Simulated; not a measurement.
# Cs on W(100): change of the work function, part 2 of 3

How does one ordered layer of Cs (hollow site) change the work function of W(100), and what dipole does each adsorbate carry?

Plane-wave DFT, PBE, built-in PAW.

So far, work function, upper face (eV): step 2 (the clean slab) 4.14.

### Step 3. Adsorbate added

System of this step: CsW20 (Cs/W(100)). The cell holds 21 atoms: 20 W and 1 Cs. Cell: a = 6.320 Å, b = 6.320 Å, c = 27.769 Å, α = 90.0°, β = 90.0°, γ = 90.0°. Vacuum lies along c.

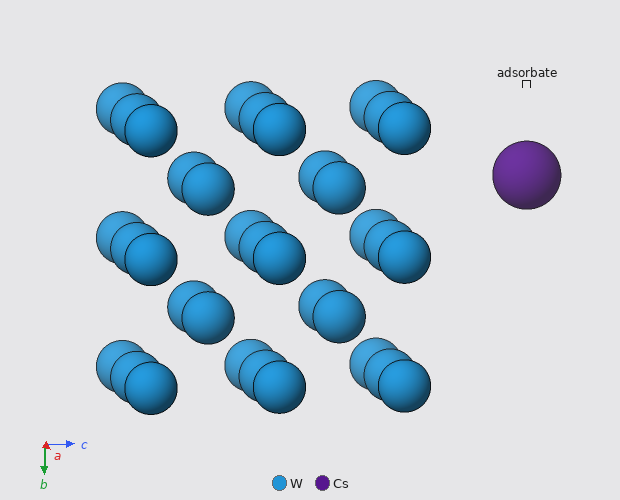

The cell of this step (tungsten blue, caesium purple). Some periodic images of atoms are drawn too.

The clean slab as it ended is repeated in the plane and the adsorbate is set on one face; the cell's size fixes the coverage, and the k-mesh shrinks with it to keep the sampling density about even. Adsorbate and upper layers relax, since the dipole depends on the height.

File input.yaml:

```yaml
crystal:
  lattice:
    - [6.32, 0.0, 0.0]
    - [0.0, 6.32, 0.0]
    - [0.0, 0.0, 27.76898373]
  atoms:
    - { symbol: W, position: [0.0, 0.0, 0.3241026063] }
    - { symbol: W, position: [0.25, 0.25, 0.3810006193] }
    - { symbol: W, position: [0.0, 0.0, 0.4378686917] }
    - { symbol: W, position: [0.25, 0.25, 0.4970936666] }
    - { symbol: W, position: [0.0, 0.0, 0.5486051086] }
    - { symbol: W, position: [0.0, 0.5, 0.3241026063] }
    - { symbol: W, position: [0.25, 0.75, 0.3810006193] }
    - { symbol: W, position: [0.0, 0.5, 0.4378686917] }
    - { symbol: W, position: [0.25, 0.75, 0.4970936666] }
    - { symbol: W, position: [0.0, 0.5, 0.5486051086] }
    - { symbol: W, position: [0.5, 0.0, 0.3241026063] }
    - { symbol: W, position: [0.75, 0.25, 0.3810006193] }
    - { symbol: W, position: [0.5, 0.0, 0.4378686917] }
    - { symbol: W, position: [0.75, 0.25, 0.4970936666] }
    - { symbol: W, position: [0.5, 0.0, 0.5486051086] }
    - { symbol: W, position: [0.5, 0.5, 0.3241026063] }
    - { symbol: W, position: [0.75, 0.75, 0.3810006193] }
    - { symbol: W, position: [0.5, 0.5, 0.4378686917] }
    - { symbol: W, position: [0.75, 0.75, 0.4970936666] }
    - { symbol: W, position: [0.5, 0.5, 0.5486051086] }
    - { symbol: Cs, position: [0.25, 0.25, 0.6758973937] }
kpoints:
  mp_grid: { grid: [6, 6, 1] }
hamiltonian:
  xc: pbe
scf:
  occupations: { method: fermi_dirac, width: 0.1 }
  convergence: { dr2_threshold: 1.0e-08 }
efield:
  axis: 3
  dipole_correction: true
  ramp_position: 0.97
  ramp_width: 0.06
relax:
  f_tol: 0.02
  max_steps: 60
  constraints: [{ sites: [0, 1, 5, 6, 10, 11, 15, 16] }]
output:
  dos: { projected: true, e_range: [-8, 4] }
  write_potential: true
  write_density: true
  volumetric_format: npy
  elf: true
```

On the command line:

```console
$ dft run input.yaml --threads 4 --pin off --max-ram 6144MiB --backend cpu --events-out ev --progress --plain --runs-dir out
```

Numbers of over 12 decimals in the logs are rounded to 6 here.

The log of the run:

```text
[...]
Crystal: 21 atoms, lattice volume = 1109.160 Å³
Basis set: ecut = 420 eV, 21641 PW (Γ), exchange–correlation on 90×90×384 points (8 copies of the dense FFT grid, shifted against one another)
Bands: 174, of which v1, the nominal top of the filled ones, is band 145 counted from 1 (144 counted from 0)
Symmetry: 8 space group operations
[...]
k-points: 10 of 36
[...]
SCF iter   1: F=—  HF=-213348.004272 eV  |F-HF|=—  |Δ(HF+E_count)|=         —  Δρ=6.68e-3  dr2=7.29e0  ethr=1.77e-3  p=0.762 e·Å  D=1.24e-1 V/Å  ΔV_dip=-3.45 eV  dr2_dipole=4.29e0  V_vac-E_F(+/−)=1.01/4.46 eV  ⟨swp⟩=11.2  Hψ=9178  notcnv=0
[...]
SCF iter  11: F=-213347.816157 eV  HF=-213347.816157 eV  |F-HF|=7.74e-9  |Δ(HF+E_count)|=   6.98e-9  Δρ=4.42e-7  dr2=8.77e-9  ethr=3.46e-12  p=0.623 e·Å  D=1.02e-1 V/Å  ΔV_dip=-2.82 eV  dr2_dipole=1.41e-9  V_vac-E_F(+/−)=1.42/4.24 eV  ⟨swp⟩=12.4  Hψ=13244  notcnv=0
SCF 1 converged in 11 iterations: F = -213347.816157 eV  dr2 = 8.77e-9
[...]
relax step   1: F+E_penalty+E_count = -213347.81615692 eV  Δ(F+E_penalty+E_count) = +0.000e0 eV  max|allowed force component| = 3.284e-1 eV/Å  Δτ_max = 0.0000 Å  (11 SCF iters, accepted)
[...]
iter 1 solved again at ethr=5.91e-5 eV; its pass at ethr=3.10e-3 eV (dr2=1.71e-1 eV) is discarded
[...]
SCF iter   9: F=-213347.843104 eV  HF=-213347.843104 eV  |F-HF|=5.36e-9  |Δ(HF+E_count)|=   5.27e-9  Δρ=3.71e-7  dr2=5.41e-9  ethr=3.46e-12  p=0.626 e·Å  D=1.02e-1 V/Å  ΔV_dip=-2.84 eV  dr2_dipole=1.07e-9  V_vac-E_F(+/−)=1.40/4.24 eV  ⟨swp⟩=12.1  Hψ=12975  notcnv=0
SCF 2 converged in 9 iterations: F = -213347.843104 eV  dr2 = 5.41e-9
[...]
relax step   2: F+E_penalty+E_count = -213347.84310351 eV  Δ(F+E_penalty+E_count) = -2.695e-2 eV  max|allowed force component| = 3.003e-1 eV/Å  Δτ_max = 0.0593 Å  (9 SCF iters, accepted)
SCF iter   1: F=—  HF=-213347.929259 eV  |F-HF|=—  |Δ(HF+E_count)|=         —  Δρ=2.94e-3  dr2=3.11e-1  ethr=3.02e-3  p=0.626 e·Å  D=1.02e-1 V/Å  ΔV_dip=-2.84 eV  dr2_dipole=5.52e-2  V_vac-E_F(+/−)=1.42/4.26 eV  ⟨swp⟩=3.9  Hψ=3389  notcnv=0
[...]
SCF iter   9: F=-213347.911076 eV  HF=-213347.911076 eV  |F-HF|=4.57e-9  |Δ(HF+E_count)|=   8.70e-9  Δρ=4.46e-7  dr2=6.96e-9  ethr=3.46e-12  p=0.617 e·Å  D=1.01e-1 V/Å  ΔV_dip=-2.80 eV  dr2_dipole=1.90e-9  V_vac-E_F(+/−)=1.44/4.24 eV  ⟨swp⟩=10.0  Hψ=14192  notcnv=0
SCF 3 converged in 9 iterations: F = -213347.911076 eV  dr2 = 6.96e-9
relax step   3: F+E_penalty+E_count = -213347.91107551 eV  Δ(F+E_penalty+E_count) = -6.797e-2 eV  max|allowed force component| = 4.698e-1 eV/Å  Δτ_max = 0.1951 Å  (9 SCF iters, accepted)
[...]
relax step   4: F+E_penalty+E_count = -213347.99326631 eV  Δ(F+E_penalty+E_count) = -8.219e-2 eV  max|allowed force component| = 4.115e-1 eV/Å  Δτ_max = 0.1952 Å  (10 SCF iters, accepted)
[...]
relax step   5: F+E_penalty+E_count = -213347.86568350 eV  Δ(F+E_penalty+E_count) = +1.276e-1 eV  max|allowed force component| = 4.999e-1 eV/Å  Δτ_max = 0.1996 Å  (10 SCF iters, rejected (line search))
[...]
relax step   6: F+E_penalty+E_count = -213348.01892223 eV  Δ(F+E_penalty+E_count) = -2.566e-2 eV  max|allowed force component| = 1.151e-1 eV/Å  Δτ_max = 0.0340 Å  (10 SCF iters, accepted)
[...]
relax step   7: F+E_penalty+E_count = -213348.02225856 eV  Δ(F+E_penalty+E_count) = -3.336e-3 eV  max|allowed force component| = 1.555e-1 eV/Å  Δτ_max = 0.0296 Å  (9 SCF iters, accepted)
[...]
relax step   8: F+E_penalty+E_count = -213348.02392168 eV  Δ(F+E_penalty+E_count) = -1.663e-3 eV  max|allowed force component| = 4.826e-2 eV/Å  Δτ_max = 0.0228 Å  (8 SCF iters, accepted)
SCF iter   1: F=—  HF=-213348.025162 eV  |F-HF|=—  |Δ(HF+E_count)|=         —  Δρ=4.84e-4  dr2=6.08e-3  ethr=6.04e-5  p=0.590 e·Å  D=9.63e-2 V/Å  ΔV_dip=-2.67 eV  dr2_dipole=6.77e-4  V_vac-E_F(+/−)=1.55/4.23 eV  ⟨swp⟩=2.0  Hψ=2784  notcnv=0
[...]
SCF iter   8: F=-213348.025053 eV  HF=-213348.025053 eV  |F-HF|=1.16e-10  |Δ(HF+E_count)|=   2.76e-9  Δρ=2.49e-7  dr2=1.80e-9  ethr=3.46e-12  p=0.592 e·Å  D=9.65e-2 V/Å  ΔV_dip=-2.68 eV  dr2_dipole=6.23e-11  V_vac-E_F(+/−)=1.55/4.23 eV  ⟨swp⟩=11.3  Hψ=12634  notcnv=0
SCF 9 converged in 8 iterations: F = -213348.025053 eV  dr2 = 1.80e-9
relax step   9: F+E_penalty+E_count = -213348.02505302 eV  Δ(F+E_penalty+E_count) = -1.131e-3 eV  max|allowed force component| = 1.583e-2 eV/Å  Δτ_max = 0.0129 Å  (8 SCF iters, accepted)
NSCF: frozen V_eff on 10 k-points
[...]
SCF converged after 8 iterations
Free energy (F): -213348.025053 eV
[...]
Internal energy: -213347.329200 eV  (E = F + TS)
E sigma→0 (E₀):  -213347.677126 eV
Entropy (-TS):   -0.695853 eV (-33.136 meV/atom)
Fermi energy:    4.848500 eV
Dipole field:    D = 0.096524 V/Å  (p = 0.591656 e·Å, saw-weighted, corrected)
Work function:   Φ+ = 1.5482 eV   Φ− = 4.2286 eV
[...]
--- Forces (eV/Å), atoms counted from 1 ---
  atom   1  W     -0.04555941    -0.04555941     1.29108189
  atom   2  W     -0.00000000    -0.00000000    -1.12090011
  atom   3  W      0.00614235     0.00614235     0.00134474
  atom   4  W      0.00000000     0.00000000     0.01582925
  atom   5  W      0.00017791     0.00017791     0.00021664
  atom   6  W     -0.04555941     0.04555941     1.29108189
  atom   7  W     -0.00000000     0.00000000    -1.30977560
  atom   8  W      0.00614235    -0.00614235     0.00134474
  atom   9  W     -0.00000000    -0.00000000    -0.00843302
  atom  10  W      0.00017791    -0.00017791     0.00021664
  atom  11  W      0.04555941    -0.04555941     1.29108189
  atom  12  W     -0.00000000     0.00000000    -1.30977560
  atom  13  W     -0.00614235     0.00614235     0.00134474
  atom  14  W      0.00000000     0.00000000    -0.00843302
  atom  15  W     -0.00017791     0.00017791     0.00021664
  atom  16  W      0.04555941     0.04555941     1.29108189
  atom  17  W     -0.00000000     0.00000000    -1.43130104
  atom  18  W     -0.00614235    -0.00614235     0.00134474
  atom  19  W      0.00000000     0.00000000     0.01230677
  atom  20  W     -0.00017791    -0.00017791     0.00021664
  atom  21  Cs    -0.00000000     0.00000000    -0.01015452
  max |Σ_I F_I| component: 6.38e-5 eV/Å
--- Band table (eV; the first three rows and the last of 10) ---
  k-point 0: bands = [... 141 lower, 4.8345, 4.8766, 4.8766, 4.9312, 5.0121, 5.0121, 5.1284, 5.6387, ... 25 higher]
  k-point 1: bands = [... 141 lower, 4.6600, 4.7933, 4.8671, 4.9924, 5.0037, 5.2769, 5.3571, 5.5590, ... 25 higher]
  k-point 2: bands = [... 141 lower, 4.7306, 4.7460, 4.8523, 5.1074, 5.1302, 5.1433, 5.1901, 5.3184, ... 25 higher]
  k-point 9: bands = [... 141 lower, 4.4965, 4.6203, 4.6299, 4.6337, 4.6337, 4.6362, 4.7245, 4.7604, ... 25 higher]
--- Relaxed structure (9 steps of the walk, 8 accepted, 0 SCFs on fresh bases) ---
  F+E_penalty+E_count = -213348.02505302 eV   max|allowed force component| = 1.583e-2 eV/Å
  atoms:
    - { symbol: W, position: [0.0, 0.0, 0.3241026063] }
    - { symbol: W, position: [0.250000, 0.250000, 0.3810006193] }
    - { symbol: W, position: [0.00305495, 0.00305495, 0.438279] }
    - { symbol: W, position: [0.250000, 0.250000, 0.500776] }
    - { symbol: W, position: [-0.022741, -0.022741, 0.549830] }
    - { symbol: W, position: [0.0, 0.500000, 0.3241026063] }
    - { symbol: W, position: [0.250000, 0.75, 0.3810006193] }
    - { symbol: W, position: [0.00305495, 0.496945, 0.438279] }
    - { symbol: W, position: [0.250000, 0.75, 0.496514] }
    - { symbol: W, position: [-0.022741, 0.522741, 0.549830] }
    - { symbol: W, position: [0.500000, 0.0, 0.3241026063] }
    - { symbol: W, position: [0.75, 0.250000, 0.3810006193] }
    - { symbol: W, position: [0.496945, 0.00305495, 0.438279] }
    - { symbol: W, position: [0.75, 0.250000, 0.496514] }
    - { symbol: W, position: [0.522741, -0.022741, 0.549830] }
    - { symbol: W, position: [0.500000, 0.500000, 0.3241026063] }
    - { symbol: W, position: [0.75, 0.75, 0.3810006193] }
    - { symbol: W, position: [0.496945, 0.496945, 0.438279] }
    - { symbol: W, position: [0.75, 0.75, 0.492777] }
    - { symbol: W, position: [0.522741, 0.522741, 0.549830] }
    - { symbol: Cs, position: [0.250000, 0.250000, 0.660784] }
```

The job ended after 2.5 min (4 threads of AMD EPYC 9R45 (Zen 5), shared host; peak memory 4.6 GiB; 9.8 min of CPU time).

The steps of the relaxation:

| step | energy less that of the first step (eV) | largest force component (eV/Å) |
| --- | --- | --- |
| 1 | 0.0000 | 0.3284 |
| 2 | -0.0269 | 0.3003 |
| 3 | -0.0949 | 0.4698 |
| 4 | -0.1771 | 0.4115 |
| 5 | -0.0495 | 0.4999 |
| 6 | -0.2028 | 0.1151 |
| 7 | -0.2061 | 0.1555 |
| 8 | -0.2078 | 0.0483 |
| 9 | -0.2089 | 0.0158 |

Relaxation step 5 was tried and not accepted.

Forces are held to the 8 operations that the run works with; a distortion that breaks them can't arise in this run.

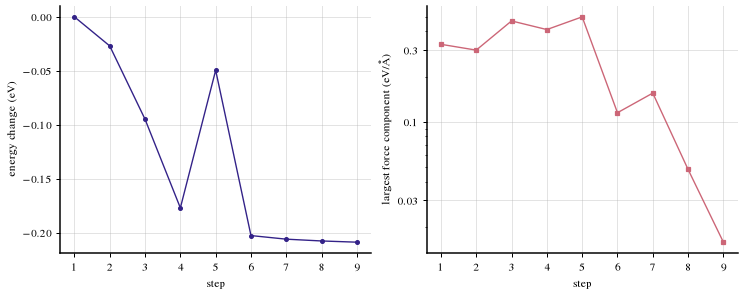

Energy and largest force along the relaxation.

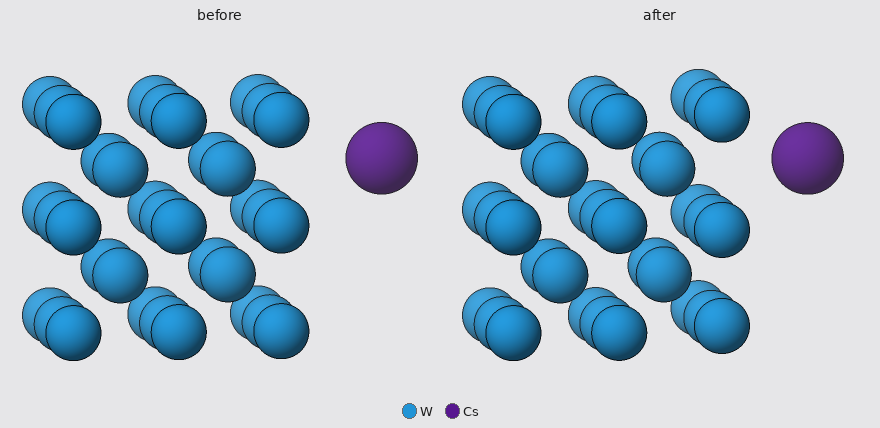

The structure before and after the relaxation, drawn at the same scale.

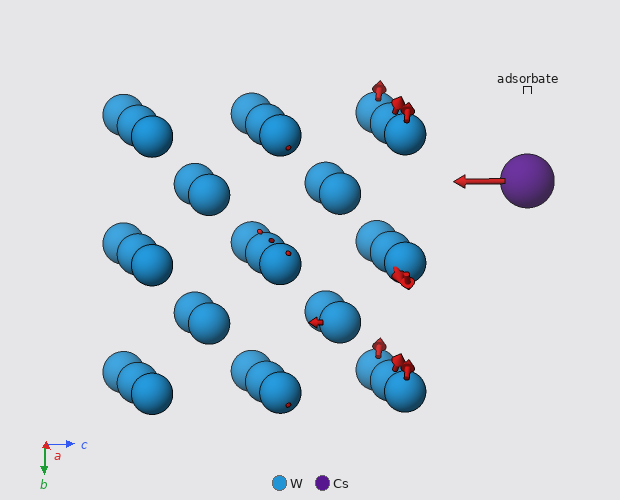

Displacements in the relaxation, exaggerated; the longest in the cell stands for 0.42 Å. Some periodic images of atoms are drawn too.

The atoms that moved most (Å):

| atom | dx | dy | dz | length |
| --- | --- | --- | --- | --- |
| Cs21 | 0.000 | 0.000 | -0.420 | 0.420 |
| W20 | 0.144 | 0.144 | 0.034 | 0.206 |
| W15 | 0.144 | -0.144 | 0.034 | 0.206 |
| W10 | -0.144 | 0.144 | 0.034 | 0.206 |
| W5 | -0.144 | -0.144 | 0.034 | 0.206 |
| W19 | 0.000 | 0.000 | -0.120 | 0.120 |
| W4 | 0.000 | 0.000 | 0.102 | 0.102 |
| W3 | 0.019 | 0.019 | 0.011 | 0.030 |

The relaxed structure:

```cif
data_structure
_symmetry_space_group_name_H-M 'P 1'
_symmetry_Int_Tables_number 1
_cell_length_a 6.3200
_cell_length_b 6.3200
_cell_length_c 27.7690
_cell_angle_alpha 90.000
_cell_angle_beta 90.000
_cell_angle_gamma 90.000
_cell_volume 1109.16
loop_
_atom_site_label
_atom_site_type_symbol
_atom_site_fract_x
_atom_site_fract_y
_atom_site_fract_z
_atom_site_occupancy
W1 W 0.00000 0.00000 0.32410 1
W2 W 0.25000 0.25000 0.38100 1
W3 W 0.00305 0.00305 0.43828 1
W4 W 0.25000 0.25000 0.50078 1
W5 W 0.97726 0.97726 0.54983 1
W6 W 0.00000 0.50000 0.32410 1
W7 W 0.25000 0.75000 0.38100 1
W8 W 0.00305 0.49695 0.43828 1
W9 W 0.25000 0.75000 0.49651 1
W10 W 0.97726 0.52274 0.54983 1
W11 W 0.50000 0.00000 0.32410 1
W12 W 0.75000 0.25000 0.38100 1
W13 W 0.49695 0.00305 0.43828 1
W14 W 0.75000 0.25000 0.49651 1
W15 W 0.52274 0.97726 0.54983 1
W16 W 0.50000 0.50000 0.32410 1
W17 W 0.75000 0.75000 0.38100 1
W18 W 0.49695 0.49695 0.43828 1
W19 W 0.75000 0.75000 0.49278 1
W20 W 0.52274 0.52274 0.54983 1
Cs21 Cs 0.25000 0.25000 0.66078 1
```

Numbers from this step:

- energy at zero smearing: -213347.6771 eV
- work function, upper face: 1.548 eV
- work function, lower face: 4.229 eV
- dipole along the normal: 0.5917 e·Å
- step between the vacuum levels: -2.680 eV

Running mean over 1.58 Å of the planar mean; the ramp of the sawtooth is left out. Table of electron's electrostatic potential energy less the Fermi level by z:

| z (Å) | electron's electrostatic potential energy less the Fermi level (eV) |
| --- | --- |
| 4 | 4.23 |
| 5 | 4.22 |
| 6 | 4.14 |
| 7 | 3.39 |
| 8 | -2.58 |
| 9 | -11.3 |
| 10 | -12.3 |
| 11 | -12.5 |
| 12 | -12.5 |
| 13 | -12.2 |
| 14 | -13.0 |
| 15 | -12.7 |
| 16 | -5.54 |
| 17 | 1.47 |
| 18 | -0.0833 |
| 19 | -0.278 |
| 20 | 1.14 |
| 21 | 1.49 |
| 22 | 1.53 |
| 23 | 1.54 |
| 24 | 1.55 |

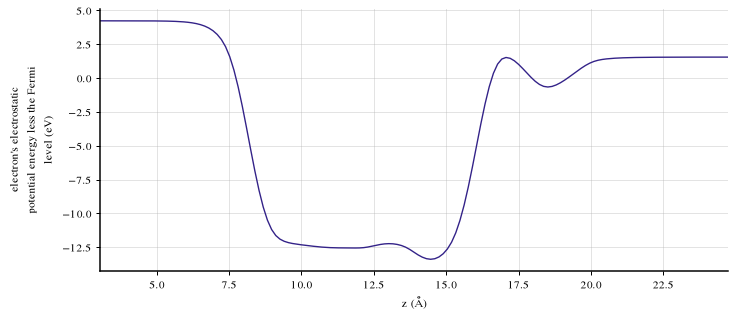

Electron's electrostatic potential energy less the Fermi level, plotted against z.

(Continued in part 3 of 3.)

[Logs are printed without paths, hosts, clocks, repeated set-up lines and the standing remarks that a program may print on its own settings, such as how far it seeks lower states.]

[Hosts, paths, dates, database ids (printed as entryN), source tags and the programs' standing remarks are cut or masked in the printed files.]

[Maps of the electrostatic potential energy from the program leave out the sawtooth potential of an applied field or a dipole correction, so their vacuum need not be flat; planar profiles and work functions include it.]
